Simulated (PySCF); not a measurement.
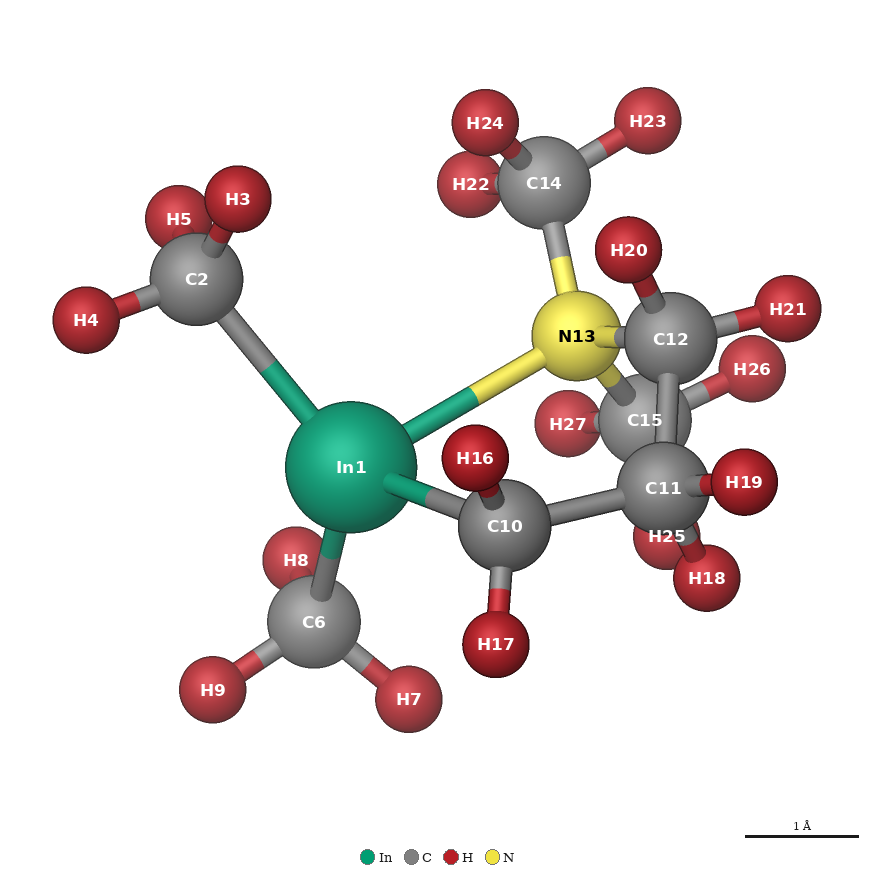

The atoms are numbered. Computed geometry: PBE0-D3(BJ)/def2-SVP optimisation. No frequency run is at hand to confirm it as a minimum.

List the bonds and their lengths. Leave out bonds to hydrogen.

| bond | length (Å) |
| --- | --- |
| In1–C2 | 2.185 |
| In1–C6 | 2.185 |
| In1–C10 | 2.204 |
| In1–N13 | 2.449 |
| C10–C11 | 1.527 |
| C11–C12 | 1.525 |
| C12–N13 | 1.471 |
| N13–C14 | 1.456 |
| N13–C15 | 1.457 |

The PBE0-D3(BJ)/def2-SVP geometry optimisation behind this (27 atoms in its input) took 2 min of wall time on 2 threads of Intel Xeon 6975P-C, with a peak memory of 1.3 GiB. The host was shared, so the time is rough.
